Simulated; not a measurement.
## GaN (honeycomb monolayer): G0W0 under other settings

A base run on GaN (honeycomb monolayer), then changed inputs.

Method: G0W0 on PBE, plane waves, PAW; PAW set soft_1.

In doubt: GW ran without a cut-off Coulomb interaction for the vacuum (step 4), so the values of those runs are not to be relied on.

### 1. The structure

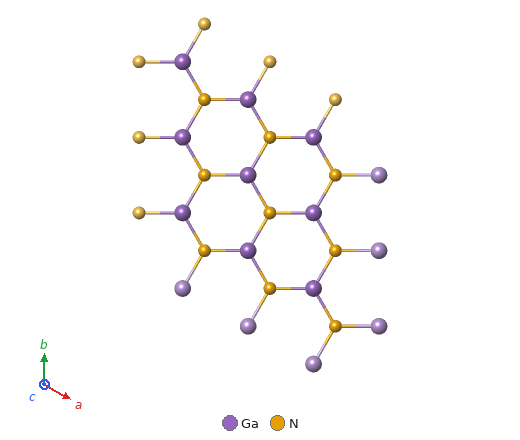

The starting structure, seen from above (gallium purple, nitrogen orange). 3×3×1 cells are drawn. Some periodic images of atoms are drawn too.

The cell holds 2 atoms: 1 Ga and 1 N. Cell: a = 3.212 Å, b = 3.212 Å, c = 23.200 Å, α = 90.0°, β = 90.0°, γ = 120.0°. Vacuum lies along c.

The structure was relaxed with PBE. The runs that relaxed it are not among those shown. The Coulomb interaction is cut off across the vacuum.

### 2. The base run: 6×6×1 mesh, 252 empty bands, screening to 66 eV, PAW set soft_1 files

G0W0 replaces the xc potential by the self-energy, built once from these orbitals. Only a window of levels is corrected, while the sums run over the empty bands that the input names. This step takes PAW set soft_1 files.

Contents of input.yaml:

```yaml
crystal:
  lattice:
    - [3.2121602344, 0.0, 0.0]
    - [-1.6060801172, 2.781812364, 0.0]
    - [0.0, 0.0, 23.2]
  atoms:
    - { symbol: Ga, position: [0.3333333333, 0.6666666667, 0.4999998985] }
    - { symbol: "N", position: [0.6666666667, 0.3333333333, 0.5000001015] }
  periodic: [true, true, false]
kpoints:
  mp_grid: { grid: [6, 6, 1] }
hamiltonian:
  xc: pbe
  pseudopotentials: { kind: paw, paw: { folder: soft_1 } }
scf:
  occupations: { method: fixed }
gw:
  n_empty_bands: 252
  ecut_chi: 66.0
  qp_bands: [v2, c2]
  qp_kpoints: band_edges
  screening: { model: contour_deformation }
```

Command:

```console
> dft run input.yaml --threads 3 --pin off --max-ram 92160MiB --backend cuda --events-out ev --progress --plain --runs-dir out --devices 1 --max-vram 13GiB
```

Numbers of over 12 decimals in the logs are rounded to 6 here.

The program printed:

```text
Warning: the atoms were moved onto the symmetric positions of the space group found under crystal.symmetry.tolerance 1.0e-5 (fractional; no operation is sought that the atoms, as they stand in a round, miss by more than twice it, and no atom is moved by as much as it), and the run uses the moved positions. Before a round's move an operation carried an atom to 4.71e-6 Å from where it should land, the largest such dist [...]
GPUs: using 1 of 1 available (devices: 1).
Engine: dft, x86_64-unknown-linux-gnu
Pseudopotentials: kind: paw
Pseudopotential: Ga, paw, valence charge 13, recommended cutoff 420 eV (normal), soft_1/Ga.paw
Pseudopotential: N, paw, valence charge 5, recommended cutoff 420 eV (normal), soft_1/N.paw
Functional definition: PBE
  parameter kappa = 0.804
  parameter beta = 0.066725
  exchange = pbe_x(kappa = kappa, mu = beta*pi^2/3)
  correlation = pbe_c(beta = beta)
device memory: the entry about to start is reckoned to put 1.4 GiB on a device that reports 65.5 GiB free (of which the cap on the GPU budget leaves the run 13.0 GiB)
GPU FFT provider: cuFFT
GPU libraries: cuBLAS 13.8.2, cuFFT 12.4.0, cuSOLVER 12.3.4
Crystal: 2 atoms, lattice volume = 207.307 Å³
Basis set: ecut = 420 eV, 4085 PW (Γ)
Bands: 13, of which v1, the nominal top of the filled ones, is band 9 counted from 1 (8 counted from 0)
Symmetry: 12 space group operations
Space group: P-6m2 (ITA 187), of the structure as read, at distance tolerance 5.9e-5 Å
k-points: 7 of 36 (time reversal used)
Non-local potential: Ga, projectors of the file, l = 0: 2, l = 1: 2, l = 2: 3, l = 3: 1
Non-local potential: N, projectors of the file, l = 0: 2, l = 1: 2, l = 2: 1
PAW form: soft (Blöchl's): semilocal exchange-correlation on the pseudo side does not see the compensation charge
PAW one-centre angular grid: Ga, 590 points (default); XC on 64 Gauss nodes
PAW one-centre angular grid: N, 110 points (default); XC on 64 Gauss nodes
Initial density: superposition of atomic densities (neutral atoms: chi_scale 0, normalization atom)
Initial wavefunctions: pseudopotential atomic-orbital guess
GPU buffer pool allocated for 92160 grid points (all kernels)
GPU transforms: local potential and band sums: pruned to the plane-wave sphere, on 24×24×160
Functional: x = pbe(κ = 0.804, μ = 0.219515), c = pbe(β = 0.066725)
SCF iter   1: F=—  HF=-4170.025231 eV  |F-HF|=—  |Δ(HF+E_count)|=         —  Δρ=6.16e-2  dr2=1.02e1  ethr=3.10e-3  ⟨swp⟩=6.1  Hψ=541  notcnv=0  defer=14
preconditioner: auto → none  [insulator: Δε(μ)=4.308 eV  Ē_g=16.936 eV  n_scr=12 (ndim 8)  ℏωp=10.9 eV  f_vac=0.785  ε∞_Penn≈1.4]
SCF iter   2: F=—  HF=-4168.237213 eV  |F-HF|=—  |Δ(HF+E_count)|=    1.79e0  Δρ=4.73e-2  dr2=4.04e0  ethr=3.10e-3  ⟨swp⟩=4.0  Hψ=292  notcnv=0  defer=13
[...]
NSCF: frozen V_eff on 7 k-points
G₀W₀ screening: q 1/7
[... further progress lines ...]
SCF converged after 9 iterations
Free energy (F): -4167.207892 eV
Harris-Foulkes:  -4167.207892 eV  (|F-HF|=3.75e-9)
Internal energy: -4167.207892 eV  (E = F + TS)
E sigma→0 (E₀):  -4167.207892 eV
Fermi energy:    -5.288812 eV
--- Per-component energies (eV) ---
  E_band       = -269.251635
  E_kinetic    = 238.275751
  E_local      = -18786.078090  (includes V_loc(G=0)·N_el)
  E_nonlocal   = -55.969419
  E_hartree    = 9447.946331
  E_xc         = -121.197386
  E_vxc        = -129.215970  (∫ρ·V_xc dr)
  E_paw        = -2122.358029  (= ΣΔE_a)
  E_vpaw       = -432.158211  (= ΣTr[D̂ρ^β])
  E_aug_tail   = 0.000677  (compensation charges beyond the density's cutoff)
  E_ewald      = 7232.172273
  E_smearing   = -0.000000  (= −TS)
  E_closure    = 0.000000  (closes the sum)
  Σ components = -4167.207892   (vs F -4167.207892, Δ=0.00e0)
--- Band table (eV; the first three rows and the last of 7) ---
  k-point 0: bands = [... 5 lower, -17.7539, -7.8577, -5.5860, -5.5860, -3.1350, -0.5225 (-0.5262°), -0.1395, 0.6270]
  k-point 1: bands = [... 5 lower, -17.5980, -7.4497, -7.4313, -6.0923, -1.8854, -0.1809 (-0.1822°), 0.5099, 1.0515]
  k-point 2: bands = [... 5 lower, -17.0711, -10.0529, -6.9709, -6.3669, -0.4998, -0.0092, 1.8074, 2.2635]
  k-point 6: bands = [... 5 lower, -16.2193, -10.8377, -9.5286, -5.2888, -0.2238, 2.0916, 3.5815, 4.0502]
  ° read free of the cell's end (the report's vacuum.weakly_bound_levels)
--- G₀W₀: contour deformation, 6 samples at zero and on the imaginary axis and 3 off it, 36 q-points, 252 empty bands' worth ---
  eigenvalues of the whole cell's RPA ε∞ on this k-mesh (on a slab, of 1 + 4πα/V) = 1.1017, 1.8393, 1.8393; static W/v taken at q = 0 is 0.706144
  gw.qp_kpoints: band_edges: 7 of 7 stored k-points solved, in 1 pass; an edge of the gap read off the rows below is read off those points alone
  `?` marks the rows in doubt; gw_qp.tsv's column doubts and the gw_qp event give each row's grounds
    ik  band        ε_KS         Σx   Σc(E_QP)       V_xc       Z   E_QP_lin       E_QP  E_QP is
     0     8     -5.5860   -24.4277     2.9657   -20.6196  0.7512    -6.4490    -6.4283  root
     0     9     -5.5860   -24.4277     2.9657   -20.6196  0.7512    -6.4490    -6.4283  root
     0    10     -3.1350    -8.6511    -2.8167   -12.5193  0.8019    -2.0524    -2.0836  root
     0    11     -0.5225    -2.1958    -1.3839    -4.1241  0.8657     0.0256     0.0219  root
     1     8     -7.4313   -17.9625     3.4053   -13.4255  0.7160    -8.6230    -8.5630  root
     1     9     -6.0923   -23.7292     3.0574   -19.7998  0.7473    -6.9876    -6.9643  root
     1    10     -1.8854    -8.0642    -2.6756   -11.7716  0.7987    -0.8221    -0.8536  root
     1    11     -0.1809    -3.1506    -1.7312    -5.5892  0.8443     0.5343     0.5266  root
[...]
5    11      0.9107    -8.4946    -3.6768   -13.4483  0.7653     2.2525     2.1875  root
     6     8     -9.5286   -20.0910     3.8199   -15.2584  0.6992   -10.5929   -10.5413  root
     6     9     -5.2888   -21.0790     3.1311   -17.0921  0.7326    -6.1682    -6.1447  root
     6    10     -0.2238    -5.2340    -3.4821    -9.6547  0.7874     0.7426     0.7148  root
     6    11      2.0916    -9.4943    -4.3699   -15.3072  0.7377     3.6771     3.5347  root ?
```

It took 12 s on 1 × NVIDIA H100 80GB HBM3 (shared by 6 runs) with 3 threads of AMD EPYC 7R13 (Zen 3), shared host; peak memory 1.3 GiB.

Reading the cycles: dr2 is the Hartree energy of the density residual (eV), the measure of convergence; HF is the Harris–Foulkes estimate of the energy, which meets the free energy F at convergence.

This step gave:

```yaml
bands_summed: 261
plane_waves_in_the_screening_matrix: 247
q_points_in_the_mesh: 36
g0w0_gap_on_the_mesh: 4.061 eV
k_of_the_valence_top: 0.3333, 0.3333, 0
k_of_the_conduction_bottom: 0, 0, 0
starting_gap_on_the_mesh: 2.154 eV
z_at_the_valence_top: 0.7326
z_at_the_conduction_bottom: 0.8019
least_direct_g0w0_gap_on_the_computed_points: 4.345 eV
```

The gap on the mesh goes from 2.15 eV to 4.06 eV, a correction of +1.91 eV. Between the two edge states, bare exchange in place of the xc potential would open the gap by 7.86 eV, and correlation takes back 5.95 eV.

### 3. Variant: taller cell

The cell differs from the one that the last finished run ended in (c 23.200 → 35.200 Å).

input.yaml, the sections that differ from step 2:

```yaml
crystal:
  lattice:
    - [3.2121602344, 0.0, 0.0]
    - [-1.6060801172, 2.781812364, 0.0]
    - [0.0, 0.0, 35.2]
  atoms:
    - { symbol: Ga, position: [0.3333333333, 0.6666666667, 0.4999999331] }
    - { symbol: "N", position: [0.6666666667, 0.3333333333, 0.5000000669] }
  periodic: [true, true, false]
gw:
  n_empty_bands: 382
  ecut_chi: 66.0
  qp_bands: [v2, c2]
  qp_kpoints: band_edges
  screening: { model: contour_deformation }
# kpoints, hamiltonian, scf: as in step 2
```

The program printed:

```text
[...]
GPUs: using 1 of 1 available (devices: 1).
[...]
GPU FFT provider: cuFFT
GPU libraries: cuBLAS 13.8.2, cuFFT 12.4.0, cuSOLVER 12.3.4
Crystal: 2 atoms, lattice volume = 314.534 Å³
Basis set: ecut = 420 eV, 6249 PW (Γ)
Bands: 13, of which v1, the nominal top of the filled ones, is band 9 counted from 1 (8 counted from 0)
[... 1 set-up line as in the run before ...]
[...]
k-points: 7 of 36 (time reversal used)
[...]
GPU buffer pool allocated for 138240 grid points (all kernels)
[...]
SCF iter   1: F=—  HF=-4170.025412 eV  |F-HF|=—  |Δ(HF+E_count)|=         —  Δρ=5.00e-2  dr2=1.02e1  ethr=3.10e-3  ⟨swp⟩=5.6  Hψ=521  notcnv=0  defer=13
[...]
SCF iter   9: F=-4167.207858 eV  HF=-4167.207858 eV  |F-HF|=2.66e-8  |Δ(HF+E_count)|=   1.07e-8  Δρ=3.45e-6  dr2=2.05e-8  ethr=5.56e-10  ⟨swp⟩=4.1  Hψ=329  notcnv=0
SCF 1 converged in 9 iterations: F = -4167.207858 eV  dr2 = 2.05e-8
[...]
NSCF: frozen V_eff on 7 k-points
[...]
G₀W₀ screening: q 1/7
[... further progress lines ...]
SCF converged after 9 iterations
Free energy (F): -4167.207858 eV
[...]
Internal energy: -4167.207858 eV  (E = F + TS)
E sigma→0 (E₀):  -4167.207858 eV
Fermi energy:    -5.288815 eV
[...]
--- Band table (eV; the first three rows and the last of 7) ---
  k-point 0: bands = [... 5 lower, -17.7541, -7.8578, -5.5860, -5.5860, -3.1350, -0.5259 (-0.5259°), -0.1660, 0.1837]
  k-point 1: bands = [... 5 lower, -17.5982, -7.4497, -7.4314, -6.0924, -1.8854, -0.1819 (-0.1819°), 0.4630, 0.6952]
  k-point 2: bands = [... 5 lower, -17.0713, -10.0530, -6.9709, -6.3669, -0.4998, -0.0092, 1.8006, 2.1663]
  k-point 6: bands = [... 5 lower, -16.2195, -10.8377, -9.5287, -5.2888, -0.2238, 2.0916, 3.5815, 4.0502]
  ° read free of the cell's end (the report's vacuum.weakly_bound_levels)
[...]
bands read: the sum over 391 bands ends inside a degenerate multiplet in 1 slot, whose members it reads at an even weight; the widest, k=0: bands 391 to 392 (counted from 1) at 1/2 each
[...]
0     8     -5.5860   -24.4277     2.9653   -20.6197  0.7511    -6.4495    -6.4287  root
     0     9     -5.5860   -24.4277     2.9653   -20.6197  0.7511    -6.4495    -6.4287  root
     0    10     -3.1350    -8.6514    -2.8161   -12.5196  0.8018    -2.0517    -2.0829  root
     0    11     -0.5259    -2.1546    -1.3615    -4.0492  0.8673     0.0107     0.0073  root
     1     8     -7.4314   -17.9625     3.4049   -13.4256  0.7160    -8.6234    -8.5634  root
     1     9     -6.0924   -23.7291     3.0566   -19.7998  0.7472    -6.9885    -6.9651  root
     1    10     -1.8854    -8.0647    -2.6753   -11.7722  0.7986    -0.8216    -0.8531  root
     1    11     -0.1819    -3.1311    -1.7215    -5.5553  0.8449     0.5283     0.5208  root
[...]
5    11      0.9106    -8.4949    -3.6771   -13.4487  0.7653     2.2523     2.1874  root
     6     8     -9.5287   -20.0910     3.8182   -15.2585  0.6991   -10.5948   -10.5430  root
     6     9     -5.2888   -21.0789     3.1302   -17.0920  0.7325    -6.1692    -6.1456  root
     6    10     -0.2238    -5.2341    -3.4824    -9.6547  0.7873     0.7422     0.7144  root
     6    11      2.0916    -9.4945    -4.3701   -15.3074  0.7376     3.6767     3.5344  root ?
```

It took 22 s on 1 × NVIDIA H100 80GB HBM3 (shared by 6 runs) with 3 threads; peak memory 1.7 GiB.

The G0W0 gap on the mesh is 4.063 eV.

Against the base:

```tsv
setting	base	variant
empty bands	252	382
cell height (Å)	23.2	35.2
```

```tsv
quantity	variant	base
starting gap on the mesh	2.154	2.154
G0W0 gap on the mesh	4.063	4.061
least direct G0W0 gap on the computed points	4.346	4.345
Z at the valence top	0.733	0.733
Z at the conduction bottom	0.802	0.802
```

### 4. Variant: repeated sheets, Coulomb interaction not cut

The cell differs from the one that the last finished run ended in (c 35.200 → 8.000 Å).

input.yaml, the sections that differ from step 3:

```yaml
crystal:
  lattice:
    - [3.2121602344, 0.0, 0.0]
    - [-1.6060801172, 2.781812364, 0.0]
    - [0.0, 0.0, 8.0]
  atoms:
    - { symbol: Ga, position: [0.3333333333, 0.6666666667, 0.4999997057] }
    - { symbol: "N", position: [0.6666666667, 0.3333333333, 0.5000002943] }
  periodic: [true, true, true]
gw:
  n_empty_bands: 87
  ecut_chi: 66.0
  qp_bands: [v2, c2]
  qp_kpoints: band_edges
  screening: { model: contour_deformation }
# kpoints, hamiltonian, scf: as in step 3
```

The program printed:

```text
[...]
GPUs: using 1 of 1 available (devices: 1).
[...]
GPU FFT provider: cuFFT
GPU libraries: cuBLAS 13.8.2, cuFFT 12.4.0, cuSOLVER 12.3.4
Crystal: 2 atoms, lattice volume = 71.485 Å³
Basis set: ecut = 420 eV, 1419 PW (Γ)
Bands: 13, of which v1, the nominal top of the filled ones, is band 9 counted from 1 (8 counted from 0)
[... 1 set-up line as in the run before ...]
[...]
k-points: 7 of 36 (time reversal used)
[...]
GPU buffer pool allocated for 31104 grid points (all kernels)
[...]
SCF iter   1: F=—  HF=-4170.025555 eV  |F-HF|=—  |Δ(HF+E_count)|=         —  Δρ=1.05e-1  dr2=1.02e1  ethr=3.10e-3  ⟨swp⟩=4.9  Hψ=443  notcnv=0  defer=13
[...]
SCF iter   9: F=-4167.204029 eV  HF=-4167.204029 eV  |F-HF|=9.31e-10  |Δ(HF+E_count)|=   2.91e-8  Δρ=1.49e-6  dr2=1.36e-9  ethr=5.56e-10  ⟨swp⟩=2.3  Hψ=210  notcnv=0
SCF 1 converged in 9 iterations: F = -4167.204029 eV  dr2 = 1.36e-9
[...]
G₀W₀ screening: q 1/7
[... further progress lines ...]
[...]
SCF converged after 9 iterations
Free energy (F): -4167.204029 eV
[...]
Internal energy: -4167.204029 eV  (E = F + TS)
E sigma→0 (E₀):  -4167.204029 eV
Fermi energy:    -0.601759 eV
[...]
--- Band table (eV; the first three rows and the last of 7) ---
  k-point 0: bands = [... 5 lower, -13.0680, -3.1692, -0.8989, -0.8989, 1.4867, 4.4607, 5.1277, 9.6653]
  k-point 1: bands = [... 5 lower, -12.9120, -2.7636, -2.7429, -1.4053, 2.6917, 5.1706, 5.2310, 8.9597]
  k-point 2: bands = [... 5 lower, -12.3848, -5.3669, -2.2840, -1.6793, 4.1068, 4.7922, 6.3199, 8.5494]
  k-point 6: bands = [... 5 lower, -11.5326, -6.1518, -4.8424, -0.6018, 4.4713, 6.7504, 8.3886, 8.6291]
[...]
0     8     -0.8989   -24.3586     3.0603   -20.6190  0.7496    -1.5901    -1.5781  root
     0     9     -0.8989   -24.3586     3.0603   -20.6190  0.7496    -1.5901    -1.5781  root
     0    10      1.4867    -8.2875    -2.8231   -11.9738  0.8019     2.3677     2.3499  root
     0    11      4.4607    -2.8768    -2.1182    -5.4290  0.8508     4.8987     4.8947  root
     1     8     -2.7429   -18.0815     3.6343   -13.4468  0.7092    -3.7850    -3.7434  root
     1     9     -1.4053   -23.6721     3.1616   -19.7990  0.7455    -2.1307    -2.1168  root
     1    10      2.6917    -7.3752    -2.6770   -10.8578  0.7998     3.5141     3.4973  root
     1    11      5.1706    -5.7539    -3.0179    -9.7227  0.7789     6.1515     6.1215  root
[...]
6     8     -4.8424   -20.1018     3.9726   -15.2570  0.6945    -5.7471    -5.7145  root
     6     9     -0.6018   -21.0846     3.2863   -17.0938  0.7299    -1.3206    -1.3062  root
     6    10      4.4713    -5.2710    -3.6362    -9.7105  0.7818     5.2924     5.2746  root
     6    11      6.7504    -9.3347    -4.4055   -15.0574  0.7223     8.1368     8.0675  root
```

It took 9.4 s on 1 × NVIDIA H100 80GB HBM3 (shared by 6 runs) with 3 threads; peak memory 1 GiB; 6.6 s of CPU time.

Against the base:

```tsv
setting	base	variant
empty bands	252	87
cell height (Å)	23.2	8.0
Coulomb cut-off	across the vacuum	none
```

```tsv
quantity	variant	base
starting gap on the mesh	2.088	2.154
G0W0 gap on the mesh	3.656	4.061
least direct G0W0 gap on the computed points	3.928	4.345
Z at the valence top	0.730	0.733
Z at the conduction bottom	0.802	0.802
```

### 5. Results

| Property | Result |
| --- | --- |
| base | 4.06 eV, 12 s |
| taller cell | 4.06 eV, 22 s |
| repeated sheets, Coulomb interaction not cut | 3.66 eV, 9.4 s |

Taller cell: the gap moves by +0.002 eV. The variant differs from the base in empty bands and cell height together, so the change can't be laid to one of them. Repeated sheets, Coulomb interaction not cut: the gap moves by −0.40 eV; such settings are too crude to quote. The variant differs from the base in empty bands, cell height and Coulomb cut-off together, so the change can't be laid to one of them. All runs here use a coarse mesh and modest cutoffs; they test settings and are not final values. The mesh in the plane is coarse for a sheet; gap and any exciton binding can still move on denser ones. The many-body steps are scalar-relativistic: spin-orbit coupling is not in them.

[Paths, hosts, dates, memory and timing lines, banners, echoed tables and standing remarks are left out of the program output.]

[Logs are printed without paths, hosts, clocks, repeated set-up lines and the standing remarks that a program may print on its own settings, such as how far it seeks lower states.]

[Runs of the session that timed out or met a known fault of the program may be left out.]

[Cells called generated may have been cut or substituted from an entry of the Crystallography Open Database or the Materials Project.]

[Hosts, paths, dates, database ids (printed as entryN), source tags and the programs' standing remarks are cut or masked in the printed files.]
